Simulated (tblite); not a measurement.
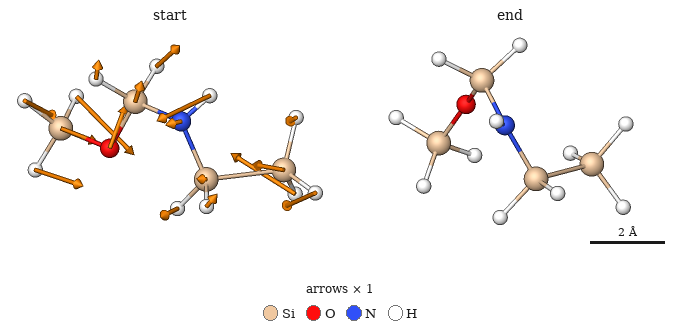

The structure of Si$_{4}$NH$_{11}$O before (left) and after (right) a relaxation, at one scale. The orange arrows give the displacements, at their true length.

Style: ball-and-stick. Shown at a tilt.

The calculation used tblite 0.8.0, GFN2-xTB geometry optimisation, gas phase. 

Question: What changed between the two?

Answer: After 275 geometry steps the energy has fallen by 1.113 eV. The largest moves after the best rigid fit, 2.27 Å, are those of H atoms. By element the largest moves are H 2.27 Å, O 1.28 Å, Si 1.20 Å, N 0.55 Å. Near-neighbour distances that change, for instance: Si–Si 2.840 → 3.163 Å, O–Si 1.725 → 1.616 Å, Si–Si 2.228 → 2.302 Å, N–Si 1.779 → 1.725 Å. Among the angles between lasting bonds that change: Si–O–Si 111.5° → 155.9°, Si–N–Si 115.3° → 129.7°, Si–Si–H 107.2° → 114.8°. Among other motions, groups turn about O–Si by about 155°, O–Si by about 125°, Si–Si by about 55°. The run took 4 s on 1 thread of Arm Neoverse N1, with other jobs on the host.
